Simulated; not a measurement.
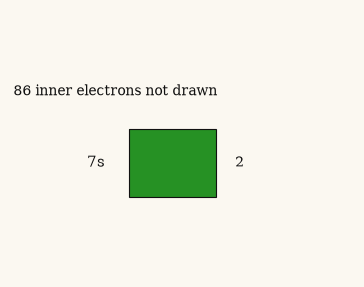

Figure 1. The outer shells as the input fills them: a box for each of the 2l + 1 orbitals, shaded by the share of the shell that is filled, with the electron count at the right.

**Run report: Ra, atomic calculation**

System: the neutral radium atom in the configuration [Rn] 7s2.
Method: scalar-relativistic Kohn-Sham, PBE, spin-polarised, spherical densities, point nucleus (the in-house radial solver).

**The input**
```
Z 88
configuration [Rn] 7s2
relativity scalar-relativistic
functional pbe,pbe
spin polarised
nucleus point
c 137.035999084
mesh_end 400
max_iterations 50
```

Energies in input and log are in hartree, lengths in bohr.

Launched within a batch (the task file carries these settings):
```bash
python <driver script> task.json out
```

**Log**
```
1s      1   1.0000       -3830.90126583
2s      1   1.0000        -704.02260734
2p      1   3.0000        -592.88557885
3s      1   1.0000        -174.63542980
3p      1   3.0000        -143.42973081
3d      1   5.0000        -114.57413358
4s      1   1.0000         -42.84610910
4p      1   3.0000         -32.64098189
4d      1   5.0000         -21.76685873
4f      1   7.0000         -10.01426509
5s      1   1.0000          -8.90999256
5p      1   3.0000          -5.86590714
5d      1   5.0000          -2.54312681
6s      1   1.0000          -1.28497184
6p      1   3.0000          -0.60928108
7s      1   1.0000          -0.12059893
1s      2   1.0000       -3830.90126583
2s      2   1.0000        -704.02260734
2p      2   3.0000        -592.88557885
3s      2   1.0000        -174.63542980
3p      2   3.0000        -143.42973081
3d      2   5.0000        -114.57413358
4s      2   1.0000         -42.84610910
4p      2   3.0000         -32.64098189
4d      2   5.0000         -21.76685873
4f      2   7.0000         -10.01426509
5s      2   1.0000          -8.90999256
5p      2   3.0000          -5.86590714
5d      2   5.0000          -2.54312681
6s      2   1.0000          -1.28497184
6p      2   3.0000          -0.60928108
7s      2   1.0000          -0.12059893
Etot -24974.311080134514
Ekin 28897.343481490127
Encl -62837.519774361586
Eh 9402.127467689212
Exc -436.26225495226754
err 8.263966441834962e-09
it 14
```

**What the run reported**

```
                       quantity                                                                 value
                        outcome                                                             converged
                   total energy                                                   −24974.3111 hartree
                 kinetic energy                                                    28897.3435 hartree
        electron–nucleus energy                                                   −62837.5198 hartree
                 Hartree energy                                                     9402.1275 hartree
    exchange–correlation energy                                                   −436.262255 hartree
radius at density 0.001 e/bohr³                                                             5.51 bohr
                 SCF iterations                                                                    14
                       hardware  1 thread of Arm Neoverse V2, 23 GiB of memory available, shared host
```

**What is odd here**

A numerical setting was moved from its usual value: mesh end rmax = 400. The program ran to the end, and its total energy equals that of the same run with the usual input (−24974.31108 hartree) within 10⁻⁵ hartree, so the oddity leaves no trace in it.

Two timed runs behind this took 0.34 s of wall time each, on one thread of Arm Neoverse V2. The machines were shared with other jobs, which can slow a run.
